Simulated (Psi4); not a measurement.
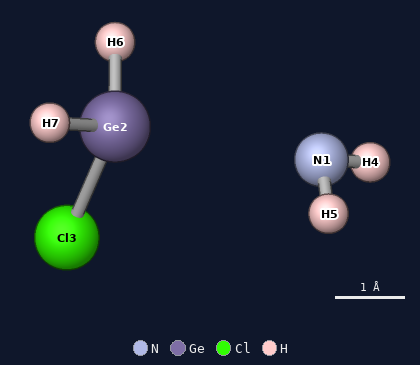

The input geometry (ball-and-stick view, seen at a tilt; atoms are numbered from 1 in the order of the input). Sticks mark near contacts.

**Single-point calculation, with input and output: GeNH$_{4}$Cl**

System: GeNH$_{4}$Cl.
Method: r2SCAN/def2-QZVP, RKS (Psi4 1.11).

A bond length was changed on purpose from its optimised value. The run did not end well.

## Input file (calc.dat)
```
memory 1600 MB

molecule {
  N     -1.891151     0.925264    -1.583428
  Ge     0.579900     0.003300     0.353200
  Cl     0.394500    -2.054600     1.034500
  H     -2.799151     0.936564    -1.140328
  H     -1.957151     0.424464    -2.458428
  H      0.559300     0.864900     1.617200
  H      1.880200     0.061300    -0.450600
  symmetry c1
}

set basis def2-QZVP
set puream true
set scf_type df
set dft_radial_points 99
set dft_spherical_points 590

energy('r2scan')
```

Machine: 1 thread of Intel Xeon @ 2.50GHz (Skylake/Cascade Lake), 12 GiB of memory available, shared host.

Launch command:
```bash
psi4 calc.dat calc.out -n 1
```

## Output
```
Psi4 1.11 release

   => Loading Basis Set <=

    Name: DEF2-QZVP
    Role: ORBITAL
    Keyword: BASIS

         ---------------------------------------------------------
                                   SCF
                              RKS Reference
                        1 Threads,   1525 MiB Core
         ---------------------------------------------------------

  ==> Geometry <==

    Molecular point group: c1
    Full point group: C1

    Geometry (in Angstrom), charge = 0, multiplicity = 1:

       Center              X                  Y                   Z               Mass
    ------------   -----------------  -----------------  -----------------  -----------------
         N           -2.110535483250     1.369161287708    -1.880141552028    14.003074004430
         GE           0.360515516750     0.447197287708     0.056486447972    73.921177761000
         CL           0.175115516750    -1.610702712292     0.737786447972    34.968852682000
         H           -3.018535483250     1.380461287708    -1.437041552028     1.007825032230
         H           -2.176535483250     0.868361287708    -2.755141552028     1.007825032230
         H            0.339915516750     1.308797287708     1.320486447972     1.007825032230
         H            1.660815516750     0.505197287708    -0.747313552028     1.007825032230

  Running in c1 symmetry.

  Rotational constants: A =      0.23099  B =      0.07057  C =      0.05574 [cm^-1]
  Rotational constants: A =   6924.82413  B =   2115.50365  C =   1671.08616 [MHz]
  Nuclear repulsion =  233.199467670539462

  Charge       = 0
  Multiplicity = 1
  Electrons    = 60
  Nalpha       = 30
  Nbeta        = 30

  ==> Algorithm <==

  SCF Algorithm Type is DF.
  DIIS enabled.
  MOM disabled.
  Fractional occupation disabled.
  Guess Type is SAD.
  Energy threshold   = 1.00e-06
  Density threshold  = 1.00e-06
  Integral threshold = 1.00e-12

  ==> Primary Basis <==

  Basis Set: DEF2-QZVP
    Blend: DEF2-QZVP
    Number of shells: 104
    Number of basis functions: 322
    Number of Cartesian functions: 389
    Spherical Harmonics?: true
    Max angular momentum: 4

  ==> DFT Potential <==

   => LibXC <=

    Version 7.1.2

   => Composite Functional: R2SCAN <=

    r2SCAN Meta-GGA XC Functional  (0.1021/acs.jpclett.0c02405)

    Deriv               =              1
    GGA                 =           TRUE
    Meta                =           TRUE

    Exchange Hybrid     =          FALSE
    MP2 Hybrid          =          FALSE

   => Exchange Functionals <=

    1.0000   XC_MGGA_X_R2SCAN

   => Correlation Functionals <=

    1.0000   XC_MGGA_C_R2SCAN

   => LibXC Density Thresholds  <==

    XC_MGGA_C_R2SCAN:  1.00E-15
    XC_MGGA_X_R2SCAN:  1.00E-11

   => Molecular Quadrature <=

    Radial Scheme          =       TREUTLER
    Pruning Scheme         =           NONE
    Nuclear Scheme         =       TREUTLER

    Blocking Scheme        =         OCTREE
    BS radius alpha        =              1
    Pruning alpha          =              1
    Radial Points          =             99
    Spherical Points       =            590
    Total Points           =         392122
    Total Blocks           =           2846
    Max Points             =            256
    Max Functions          =            285
    Weights Tolerance      =       1.00E-15

   => Loading Basis Set <=

    Name: (DEF2-QZVP AUX)
    Role: JKFIT
    Keyword: DF_BASIS_SCF

  ==> Integral Setup <==

  DFHelper Memory: AOs need 0.374 GiB; user supplied 0.374 GiB.
  SCF_SUBTYPE=INCORE selected. In-core MEM_DF algorithm will be used.
  Using in-core AOs.

  ==> MemDFJK: Density-Fitted J/K Matrices <==

    J tasked:                   Yes
    K tasked:                    No
    wK tasked:                   No
    Memory [MiB]:               382
    Algorithm:                 Core
    Schwarz Cutoff:           1E-12
    Mask sparsity (%):      17.7231
    Fitting Condition:        1E-10

   => Auxiliary Basis Set <=

  Basis Set: (DEF2-QZVP AUX)
    Blend: DEF2-UNIVERSAL-JKFIT
    Number of shells: 147
    Number of basis functions: 543
    Number of Cartesian functions: 699
    Spherical Harmonics?: true
    Max angular momentum: 5

  Cached 14.3% of DFT collocation blocks in 0.715 [GiB].

  Minimum eigenvalue in the overlap matrix is 2.2732776162E-04.
  Reciprocal condition number of the overlap matrix is 3.3672242776E-05.
    Using symmetric orthogonalization.

  ==> Pre-Iterations <==

  SCF Guess: Superposition of Atomic Densities via on-the-fly atomic UHF (no occupation information).

   -------------------------
    Irrep   Nso     Nmo
   -------------------------
     A        322     322
   -------------------------
    Total     322     322
   -------------------------

  ==> Iterations <==

                           Total Energy        Delta E     RMS |[F,P]|

   @DF-RKS iter SAD: -2590.68917788880481   -2.59069e+03   0.00000e+00
   @DF-RKS iter   1: -2591.55872128317287   -8.69543e-01   1.20955e-02 ADIIS/DIIS
   @DF-RKS iter   2: -2535.11136491482375    5.64474e+01   5.04036e-02 ADIIS/DIIS
   @DF-RKS iter   3: -2590.04134105954563   -5.49300e+01   8.24146e-03 ADIIS/DIIS
   @DF-RKS iter   4: -2585.29148383728352    4.74986e+00   9.08425e-03 ADIIS/DIIS
   @DF-RKS iter   5: -2593.37853227323467   -8.08705e+00   4.14452e-03 ADIIS/DIIS
   @DF-RKS iter   6: -2593.82140857529521   -4.42876e-01   2.37312e-03 ADIIS/DIIS
   @DF-RKS iter   7: -2593.98017479156988   -1.58766e-01   1.91462e-03 ADIIS/DIIS
   @DF-RKS iter   8: -2593.89914881035656    8.10260e-02   1.70076e-03 ADIIS/DIIS
   @DF-RKS iter   9: -2594.22606934477426   -3.26921e-01   9.08105e-04 ADIIS/DIIS
   @DF-RKS iter  10: -2594.27190320347700   -4.58339e-02   5.29721e-04 ADIIS/DIIS
   @DF-RKS iter  11: -2594.24098072745937    3.09225e-02   7.90383e-04 ADIIS/DIIS
   @DF-RKS iter  12: -2594.25150184668064   -1.05211e-02   7.11335e-04 ADIIS/DIIS
   @DF-RKS iter  13: -2594.24681934458840    4.68250e-03   7.46925e-04 ADIIS/DIIS
   @DF-RKS iter  14: -2594.24358680043179    3.23254e-03   7.74399e-04 ADIIS/DIIS
   @DF-RKS iter  15: -2594.25437665833988   -1.07899e-02   6.95869e-04 ADIIS/DIIS
   @DF-RKS iter  16: -2594.26827313046260   -1.38965e-02   5.57048e-04 ADIIS/DIIS
   @DF-RKS iter  17: -2594.27600484700724   -7.73172e-03   4.72877e-04 ADIIS/DIIS
   @DF-RKS iter  18: -2594.28198408277967   -5.97924e-03   4.11364e-04 ADIIS/DIIS
   @DF-RKS iter  19: -2594.29300947326237   -1.10254e-02   1.72042e-04 ADIIS/DIIS
   @DF-RKS iter  20: -2594.29560417234052   -2.59470e-03   2.24121e-05 DIIS
```

## Outcome

| quantity | value |
| --- | --- |
| outcome | stopped at the time limit |
| wall time | 7.9 min |
| peak memory | 1.4 GiB |

## Diagnosis

The run was cut off by its time limit, so the output is incomplete.
